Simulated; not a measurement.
# The potential across 2H-MoS₂ under honeycomb ZnO

2H-MoS₂ under honeycomb ZnO between vacuum on both sides (PBE-D3(BJ), 18 × 18 k-points in the plane). The curve is the electrostatic potential energy of an electron, averaged over planes parallel to the surface; zero is the valence edge.

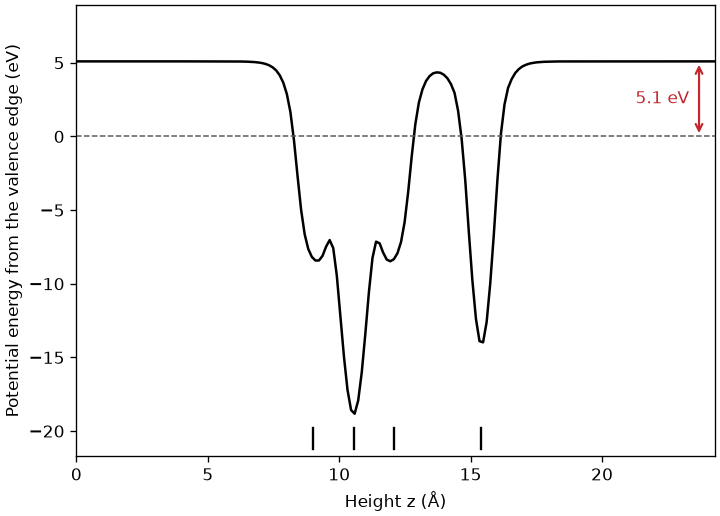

Away from the layers the potential is flat, and its height above the valence edge is the ionisation energy: 5.1 eV on both faces. The ticks at the foot mark the four atomic layers, 6.4 Å from the first to the last. Near the atoms the curve depends on how their cores are smoothed; only its flat parts count here. PBE puts the valence edge too high as a rule, so measured ionisation energies tend to be larger. Both sheets share one cell in the plane, so at least one of them is strained.

Unless a measurement is named, the values are calculated.

Cost of the run (SCF, bands and DOS, PBE-D3(BJ), ZnMoS2O, 5 atoms, k-mesh 18×18×1, cutoff 420 eV): 58 s of wall time on 2 threads of Intel Xeon at 2.50GHz (Skylake/Cascade Lake), shared host.
